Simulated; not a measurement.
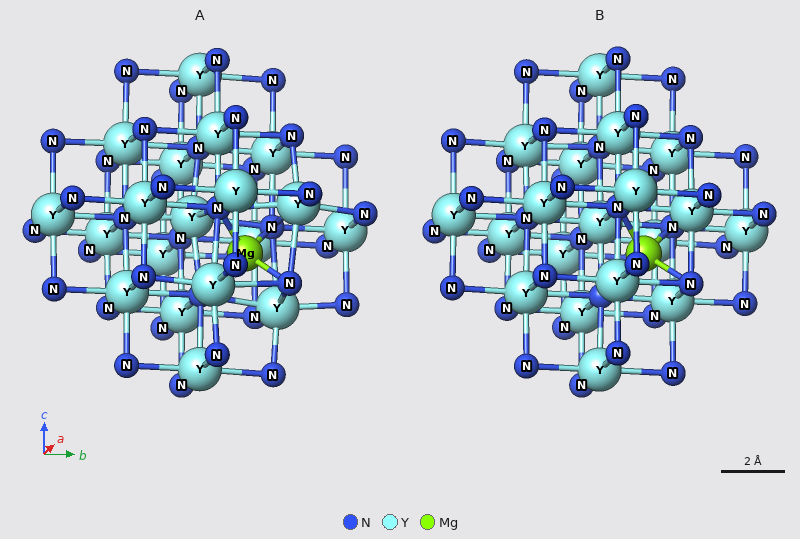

Two geometries of a defect cell of composition N$_{32}$Y$_{32}$Mg (cell charge +1), drawn at one scale. One is the start of a relaxation, the other its converged end. The picture is a ball-and-stick view of the atoms within 5.8 Å of the atom that moves most (axes of the cell of the calculation (origin shifted)), seen from a free direction.

Theory: DFT, PBEsol, PAW, plane waves. (plane-wave cutoff 420 eV; k-point mesh 1 × 1 × 1; mesh shifted by (0.25, 0.25, 0.25); collinear spin; atoms relaxed in a fixed cell; force threshold 0.03 eV/Å; at most 80 steps)

**Which geometry has the lower energy?**

Structure A is the relaxed one. The atoms of the start lie slightly off their symmetric places, so part of the fall in energy undoes that. A Y atom moves most: 0.37 Å along [−1 −1 1]. Largest moves by element: Y 0.37 Å, N 0.09 Å, Mg 0.06 Å. The cell stays as it was. Among the contacts that change: Y–Y 3.425 → 4.016 Å, Y–Y 3.435 → 4.005 Å, Y–Y 3.453 → 4.018 Å, Y–Y 3.478 → 4.004 Å. Among the angles between lasting bonds that change: N–Y–N 179.8° → 165.9°, N–Y–N 179.7° → 166.5°, N–Y–N 178.6° → 166.0°. After 7 geometry steps the energy has fallen by 5.816 eV per cell of the calculation. Largest force component: 6 eV/Å at the start, 0.019 eV/Å at the end. The program noted that the starting moments weren't kept.

Limits of the set-up: the cell is charged, on a uniform background, and energies carry no finite-size correction.

Cost: the run behind this (65 atoms in its input, 3 SCF iterations) took 8.6 s on one NVIDIA GB200 GPU, with 8 threads of Arm Neoverse V2. The command was `dft run in.yaml --threads 8 --pin off --max-ram 118750MiB --runs-dir r --events-out ev --progress --plain --backend cuda --devices 0, --max-vram 170GiB`. The host was shared, and the program was a development build.
